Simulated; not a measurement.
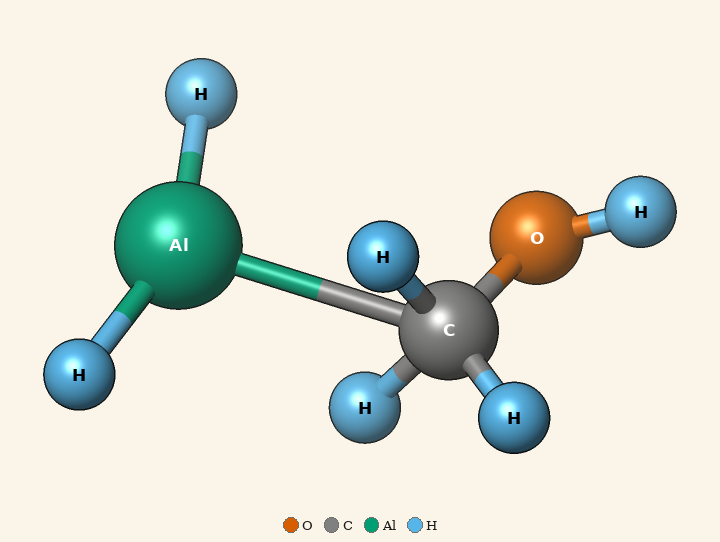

State: charge +1, singlet. The computed structure is the end point of a PBE0-D4/def2-TZVP optimisation. No frequency run is at hand to confirm it as a minimum. Level of theory: RKS PBE0-D4/def2-TZVPP.

Predict the main results.

The species is CH6AlO(+).
- HOMO energy (Kohn–Sham orbital): −14.12 eV
- LUMO energy (Kohn–Sham orbital): −7.18 eV
- HOMO–LUMO gap: 6.94 eV
- dispersion correction: −7.9 kJ/mol

The PBE0-D4/def2-TZVPP run behind this (9 atoms in its input) took 2 s of wall time on 2 threads of Arm Neoverse V2. The host was shared with other jobs. The program was a development build.
